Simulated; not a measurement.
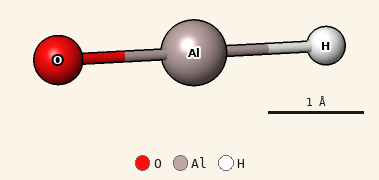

**Figure 1.** The structure as given in the input (ball-and-stick view, seen at a tilt). Sticks mark near contacts. Bond lengths as drawn: Al–H 1.57 Å and Al–O 1.60 Å.

# Single-point calculation of AlHO

- system: AlHO
- method: B2PLYP/def2-TZVPP, RKS

The geometry was optimised with B3LYP/def2-SVP.

The input:
```yaml
crystal:
  periodic: [false, false, false]
  atoms:
    - {symbol: O, position_ang: [0.336574, -0.670363, 1.487197]}
    - {symbol: Al, position_ang: [-0.364210, -0.393496, 0.070244]}
    - {symbol: H, position_ang: [-1.048064, -0.123340, -1.312440]}
basis:
  gaussian:
    orbitals: def2-TZVPP
hamiltonian:
  xc: {name: B2PLYP}
correlation:
  frozen_orbitals: {Al: 5, H: 0, O: 1}
```

Command:
```bash
dft run in.yaml --threads 1 --pin off --max-ram 3480MiB --events-out events.jsonl --progress --plain --runs-dir runs
```

The program's output:
```
Functional definition: B2PLYP
  name "B2PLYP"
  parameter a = 0.53
  parameter c = 0.27
  exchange = (1 - a)*b88_x + a*exact_x
  correlation = (1 - c)*lyp_c + c*(mp2_os + mp2_ss)
533 factors; integrals over basis functions are off by at most 1.4e-3 eV
mean field evaluation 1: about -8644.3959 eV, gradient 6.7e1 eV
mean field evaluation 2: about -8644.3937 eV, gradient 6.7e1 eV
mean field evaluation 4: about -8652.7426 eV, gradient 1.2e1 eV
mean field evaluation 8: about -8653.2244 eV, gradient 2.0e-1 eV
mean field evaluation 16: about -8653.2245 eV, gradient 8.1e-6 eV
mean field evaluation 32: about -8639.3684 eV, gradient 1.6e1 eV
mean field -8653.22445657 eV, -318.0001334126 hartree, gradient 8.0e-6 eV, S^2 0.000000; 0 other end points of the search recorded, 0 dependent functions left out
6 core orbitals not correlated: weight in the atoms' cores, before any rotation towards them, 1.000 or more for the frozen orbitals, at most 0.000 for the correlated occupied ones
reference -8653.22458054 eV, -318.0001379685 hartree; 5, 5 occupied and 76, 76 virtual orbitals, 533 factors
second order -11.40723997 eV of doubles, -0.00000000 eV of singles
Total energy: -8656.30453533 eV, -318.1133242194 hartree
```

Key numbers:

| quantity | value |
| --- | --- |
| outcome | converged |
| total energy | −318.113324 hartree |
| SCF energy | −318.000138 hartree |
| basis functions | 87 |
| SCF solution under orbital rotations | stable |
| hardware | 1 thread of Arm Neoverse V2, 128 GiB of memory available, shared host |
| wall time | 1.7 s |
| peak memory | 0.12 GiB |
